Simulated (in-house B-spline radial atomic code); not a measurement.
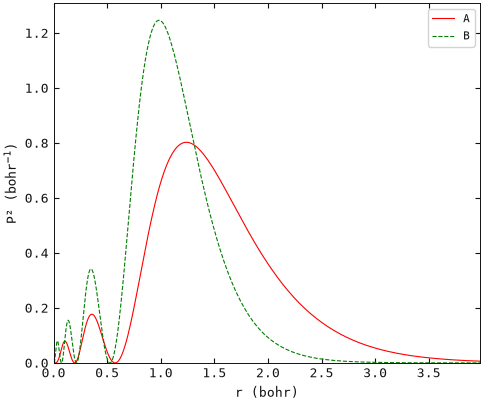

The platinum ion Pt²⁺; electrons: [Xe] 4f14 5d8 (high spin). All numbers are computed, not measured: scalar-relativistic (spin-free one-electron X2C) Hartree-Fock, spin-polarised, average of configuration, Fermi nucleus, basis-set limit (an in-house B-spline radial code). Radial functions and radii carry no picture-change correction.

The plot shows the radial probability densities P² of 5d up and 5p up.

Question: Which curve belongs to which orbital?

Answer: A is 5d up; B is 5p up. 5p up: outer maximum at 0.983 bohr, ⟨r⟩ = 1.11 bohr, 3 nodes, eigenvalue −92.7 eV; 5d up: outer maximum at 1.24 bohr, ⟨r⟩ = 1.53 bohr, 2 nodes, eigenvalue −32.7 eV.

Time and hardware: a run of the calculation behind this took 0.25 s on one thread (processor not recorded).
